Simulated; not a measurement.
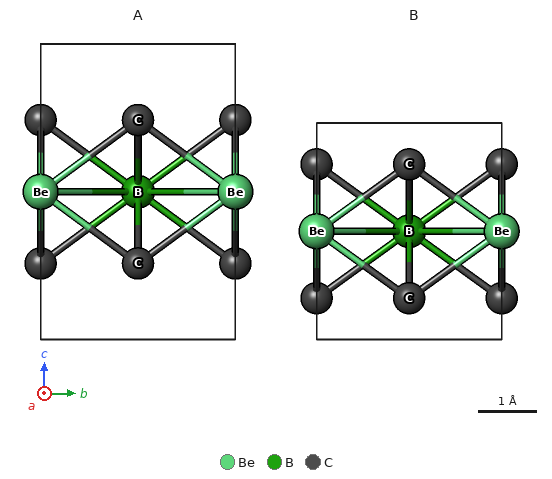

Two geometries of solid BeBC₄ (a generated structure, set up in P4/mmm) (coarse preliminary run), drawn at one scale. One is the start of a relaxation, the other its converged end. A ball-and-stick model of the cell of the calculation, seen along the a axis.

Method: DFT PBE, scalar-relativistic, plane waves, PAW. Settings: plane-wave cutoff 420 eV; k-point mesh 6 × 6 × 4; occupations gaussian; smearing width 0.1 eV; no spin polarisation; cell and atoms relaxed; force threshold 0.04 eV/Å; at most 70 steps.

Which geometry has the lower energy?

Structure B is the relaxed one. The largest moves relative to the cell, 0.25 Å, are those of C atoms. Be and B stay in place. The drawn cell changes as follows: a = b 3.372 → 3.205 Å (−5.0 %), c 5.117 → 3.748 Å (−26.7 %); the volume changes by −33.8 %. Near-neighbour distances that change, for instance: C–C 2.634 → 1.432 Å, B–Be 2.384 → 2.266 Å, Be–C 2.094 → 1.977 Å, B–C 2.094 → 1.977 Å. New near contacts form: C–C (2.63 → 1.43 Å). The space group stays P4/mmm (No. 123). Over 14 accepted moves (16 points after the start) the energy falls by 970 meV per atom. The largest force component goes from 1.3 to 0.01 eV/Å. The pressure goes from −25.66 to 0.00 GPa. At 2 points the geometry stayed and the basis and grid were re-selected for the new cell (energy shift of 2.0 meV per atom at most each time). Cost: 45 s on 1 thread of Intel(R) Xeon(R) Processor @ 2.70GHz, with other jobs on the host, peak memory 0.36 GiB.
